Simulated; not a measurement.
# Layer-resolved density of states of four layers of 2H-WSTe

The density of states of four layers of 2H-WSTe, projected onto the atoms of each layer (PBE-D3(BJ), 18 × 18 k-points in the plane). Symbols along the top name the layers, the dashed line is the Fermi level. The brightest or darkest 1 % of values share one colour.

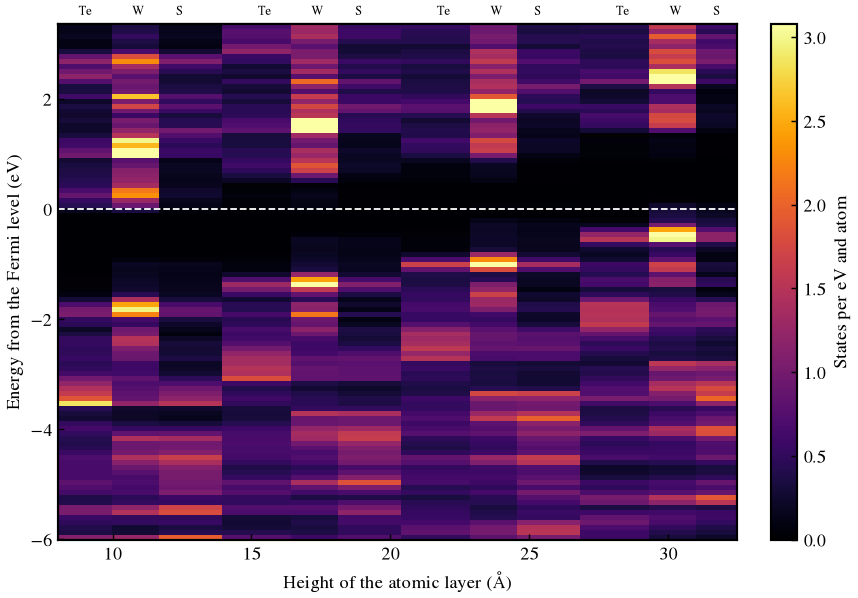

Within 1 eV of the Fermi level the W layer at 10.9 Å has the most states, 0.79 per eV and atom, and the S layer at 18.9 Å the fewest, 0.08. Only some of the empty bands were computed, so the map stops below the last of them and may lack states near its top. Spin–orbit coupling is left out. Whether such a sheet can be made isn't tested here.

The run (SCF, bands and DOS, PBE-D3(BJ), TeWS, 12 atoms, k-mesh 18×18×1, cutoff 420 eV) took 2 min on 4 threads of Arm Neoverse V1, shared host.
